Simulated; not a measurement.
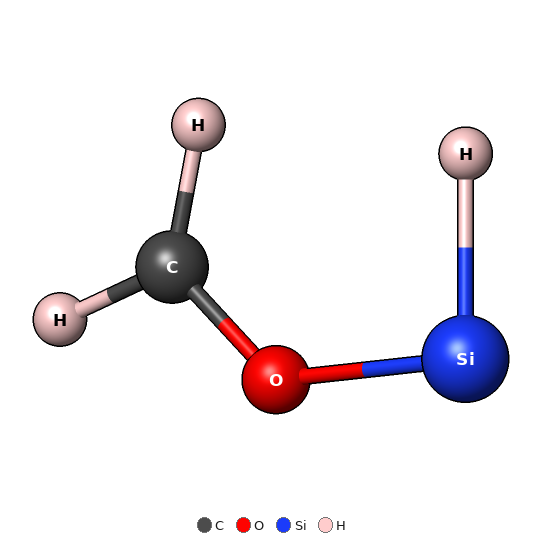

Charge 0, doublet. Computed geometry: PBE-D4/def2-SVP optimisation. No frequency run is at hand to confirm it as a minimum. Level of theory: UKS PBE-D4/def2-SVP.

What does the calculation give?

The species is CH₃OSi.
- dipole moment: 1.92 D
- ⟨S²⟩ of the determinant: 0.757

A run of the calculation behind this (6 atoms in its input) took 19 s (wall time) on 2 threads of Arm Neoverse V1. The host was shared, and the program was a development build.
